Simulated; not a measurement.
# Calculations on C3H7N

**1. Relaxation**

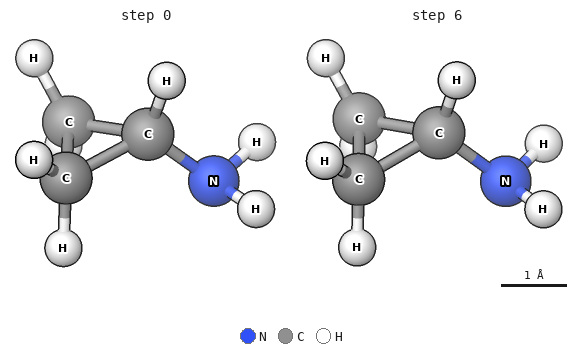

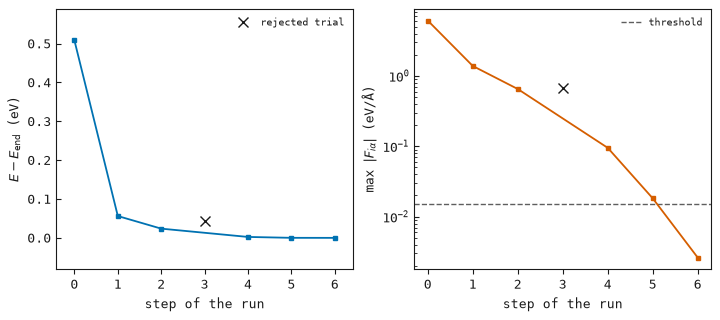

First and last geometry of a relaxation of C3H7N, with the history of the run. A ball-and-stick model, seen from a free direction.

The run was meant to prepare an end point of a later path (torsion) calculation, from a guessed geometry; whether the relaxed structure still is that end point isn't judged here.

Theory: RKS BHLYP/def2-SVP. (no spin polarisation; force threshold 0.015 eV/Å; at most 40 steps)

What do the curves and the structures tell?

It converged. An H atom moves most after the best rigid fit: 0.071 Å. By element the largest moves are H 0.071 Å, C 0.063 Å, N 0.016 Å. Some distances before and after: C–H 1.009 → 1.085 Å, H–N 1.071 → 1.010 Å, C–H 1.142 → 1.085 Å, C–N 1.393 → 1.427 Å. Bond angles that change, for instance: C–C–H 124.6° → 117.3°, C–C–H 110.4° → 117.3°, C–C–H 112.0° → 118.6°. After 5 accepted moves (6 points after the start) the energy has fallen by 0.508 eV. Largest force component: 6.1 eV/Å at the start, 0.0026 eV/Å at the end. The line search rejected the trial step at point 3 of the run, counted from 0. Cost: 16 s on 1 thread of Intel(R) Xeon(R) 6975P-C (Granite Rapids), on a shared host, peak memory 0.2 GiB.

```csv
step,"E − E(0), eV","largest force component, eV/Å",note
0,0.0000,6.1115,
1,-0.4522,1.3848,
2,-0.4846,0.6517,
3,-0.4649,0.6847,rejected
4,-0.5060,0.0950,
5,-0.5083,0.0182,
6,-0.5084,0.0026,
```

**2. Relaxation**

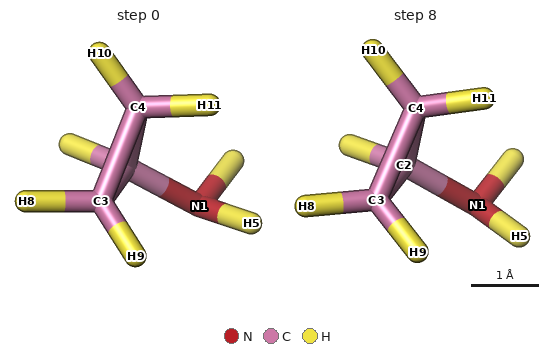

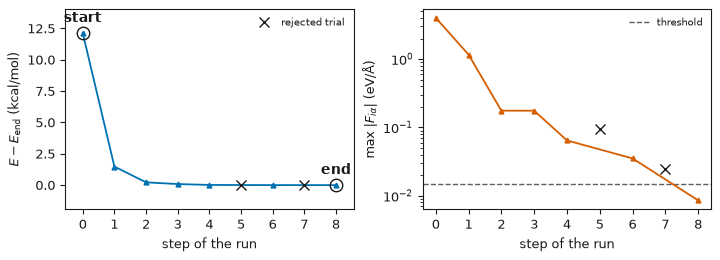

First and last geometry of a relaxation of C3H7N, with the history of the run. Style: stick. Shown from a free direction.

The run was meant to prepare an end point of a later path (torsion) calculation, from a guessed geometry; whether the relaxed structure still is that end point isn't judged here.

The calculation used an electronic-structure code, RKS BHLYP/def2-SVP.

Input
```yaml
crystal:
  periodic: [false, false, false]
  atoms:
    - { symbol: "N", position_ang: [-1.1223, 0.9091, -0.4364] }
    - { symbol: C, position_ang: [0.1379, 0.4674, -0.0396] }
    - { symbol: C, position_ang: [1.04733, -0.03454, -1.10382] }
    - { symbol: C, position_ang: [1.37629, 1.26585, -0.38746] }
    - { symbol: H, position_ang: [-1.1177, 1.4069, -1.3742] }
    - { symbol: H, position_ang: [-1.5185, 1.6706, 0.2044] }
    - { symbol: H, position_ang: [0.20757, -0.02489, 0.95685] }
    - { symbol: H, position_ang: [1.74178, -0.88426, -0.78812] }
    - { symbol: H, position_ang: [0.73567, -0.10408, -2.12173] }
    - { symbol: H, position_ang: [2.1591, 1.33518, 0.24563] }
    - { symbol: H, position_ang: [1.16261, 2.15094, -1.05813] }
basis:
  gaussian: { orbitals: def2-SVP }
hamiltonian:
  xc: { name: BHLYP }
relax:
  f_tol: 0.015
  max_steps: 40
```

Run as
```bash
dft run input.yaml --threads 1 --pin off --max-ram 2048MiB --backend cpu --events-out ev --progress --plain --runs-dir out
```

### Read the history and describe the run.

It converged. The atom that moves furthest after the best rigid fit is H5 (0.26 Å). By element the largest moves are H 0.26 Å, N 0.06 Å, C 0.04 Å. Some distances before and after: C4–H10 1.009 → 1.086 Å, N1–H6 1.071 → 1.011 Å, C3–H8 1.142 → 1.085 Å, N1–H5 1.062 → 1.010 Å. Bond angles that change, for instance: C3–C4–H11 110.4° → 117.4°, C4–C3–H9 124.6° → 117.8°, C4–C3–H8 112.0° → 118.8°. The energy falls by 12.1 kcal/mol in 6 accepted moves (8 points after the start). Largest force component: 4 eV/Å at the start, 0.0086 eV/Å at the end. The line search rejected the trial steps at points 5, 7 of the run, counted from 0. Cost: 19 s on 1 thread of Intel(R) Xeon(R) 6975P-C (Granite Rapids), on a shared host, peak memory 0.19 GiB.

```csv
step,"E − E(0), kcal/mol","largest force component, eV/Å",note
0,0.00,4.0088,
1,-10.65,1.1622,
2,-11.91,0.1760,
3,-12.05,0.1758,
4,-12.12,0.0646,
5,-12.11,0.0948,rejected
6,-12.13,0.0352,
7,-12.13,0.0249,rejected
8,-12.13,0.0086,
```

**3. Path**

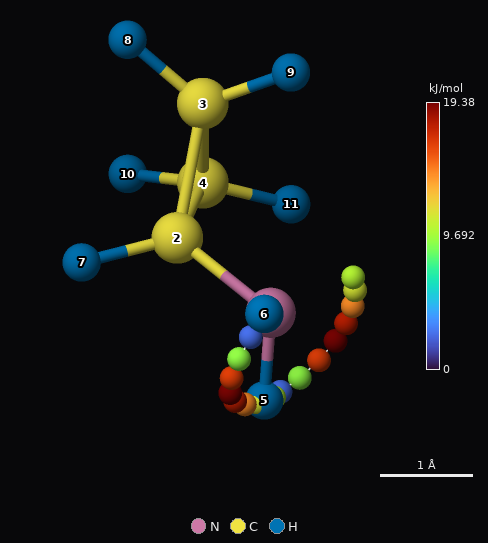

A search for the minimum-energy path of C3H7N by the nudged elastic band. Images are numbered from 0 (start) to 8 (end). The start is drawn whole; smaller spheres mark the moving atoms (H) in the later images, joined by lines and coloured by the energy of the image relative to the start. Style: ball-and-stick. Shown from a free direction.

Theory: RKS BHLYP/def2-SVP. Run with 7 movable images; climbing image; force threshold 0.05 eV/Å; iteration limit 60; starting path by image-dependent pair potential.

**Describe the path and its energy.**

The motion is a rotation about the C–N bond by about 135°. No bond forms or breaks between the ends. Bond angles that change up to the highest image, for instance: N–C–H 118.1° → 113.3°, N–C–C 117.4° → 121.6°. The highest point, image 4, lies 19.4 kJ/mol above the start and 9.1 kJ/mol above the end; the end is at +10.2 kJ/mol relative to the start. The band converged in 5 iterations, with a climbing image at the top. At the top, the vibrational analysis gives one imaginary mode (309i cm⁻¹), as a transition state must have.
